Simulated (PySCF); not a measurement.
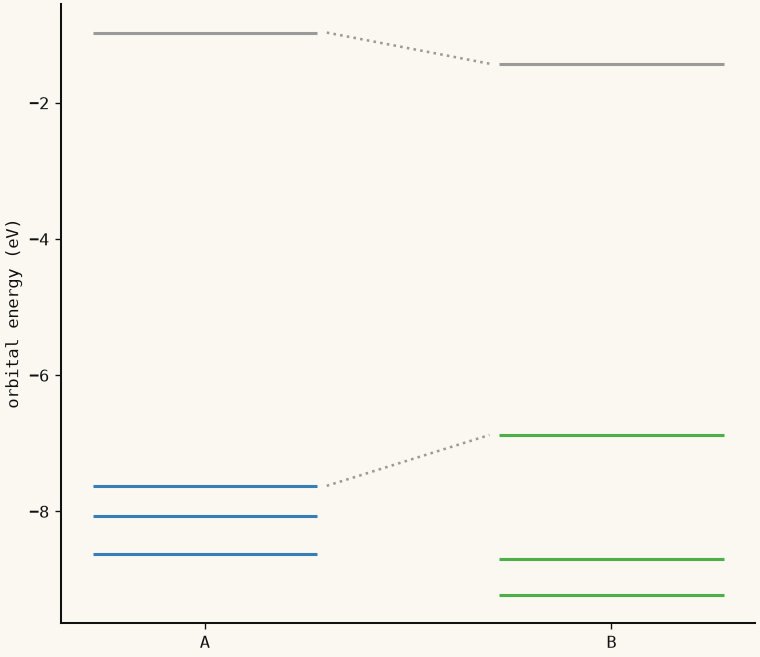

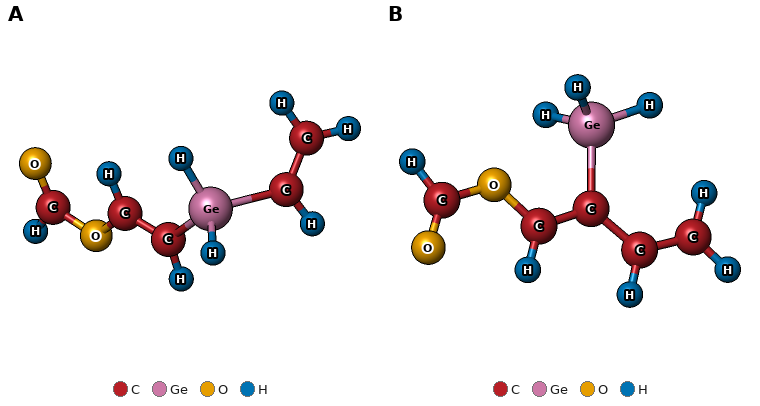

Related molecules: A is C₅H₈GeO₂, SMILES C=[CH][GeH2]/[CH]=C/OC=O, singlet; B is C₅H₈GeO₂, SMILES C=C/[C]([GeH3])=C/OC=O, singlet. Frontier orbital energies, PBE0/def2-SVPD in PySCF 2.14.0, at a GFN2-xTB geometry (no frequency check); drawn are at most three filled levels and, in grey, the LUMO with any level within 0.03 eV of it; dotted lines join the HOMOs and the LUMOs.

### What does the change do to the frontier levels?

From A to B the HOMO rises by 0.75 eV and the LUMO falls by 0.46 eV, so the separation goes from 6.66 to 5.45 eV.

Limits of at least one run: one conformer of a flexible molecule; the tight-binding geometry is rougher than a DFT one and adds to the error.

Of two timed runs behind this (TDDFT PBE0/def2-SVPD; inputs of 16 atoms), the shorter needed 81 s of wall time and the longer 85 s, on one thread of Arm Neoverse V1. The hosts were shared, so the times are rough.
